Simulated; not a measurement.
# ZrN/MoS₂/ZrN, plane by plane

A film of MoS₂ between ZrN on both sides, with empty space beyond the electrodes. The atoms were relaxed with PBE with D3(BJ) dispersion.

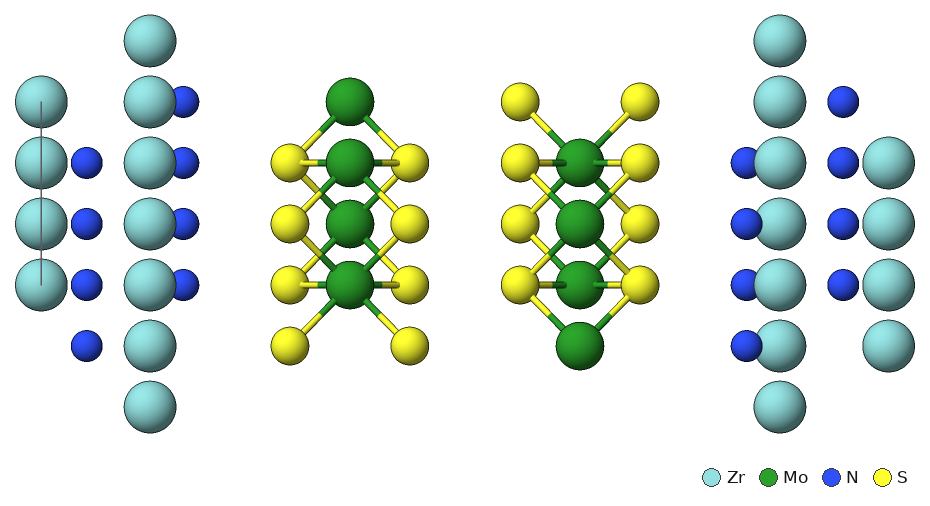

Left to right the picture shows four planes of ZrN, six planes that each hold Mo or S, and four planes of ZrN. From its first to its last plane the MoS₂ film measures 9.09 Å. On both sides the electrode's nearest plane stands 2.77 Å away. To share one net in the plane, the materials are stretched (+) or compressed (−) along the interface: ZrN by −2.5 %.

| plane | atoms | distance to the next (Å) |
| --- | --- | --- |
| 1 | 1 Zr | 1.18 |
| 2 | 1 N | 1.65 |
| 3 | 1 Zr | 0.86 |
| 4 | 1 N | 2.77 |
| 5 | 1 S | 1.56 |
| 6 | 1 Mo | 1.55 |
| 7 | 1 S | 2.87 |
| 8 | 1 S | 1.55 |
| 9 | 1 Mo | 1.56 |
| 10 | 1 S | 2.77 |
| 11 | 1 N | 0.86 |
| 12 | 1 Zr | 1.65 |
| 13 | 1 N | 1.18 |
| 14 | 1 Zr |  |

The run (relaxation of atoms, PBE+D3(BJ), Zr2MoS2N2, 14 atoms, k-mesh 8×8×1, cutoff 420 eV) took 28 s on 4 threads of Intel Xeon Platinum 8559C (Emerald Rapids), shared host.
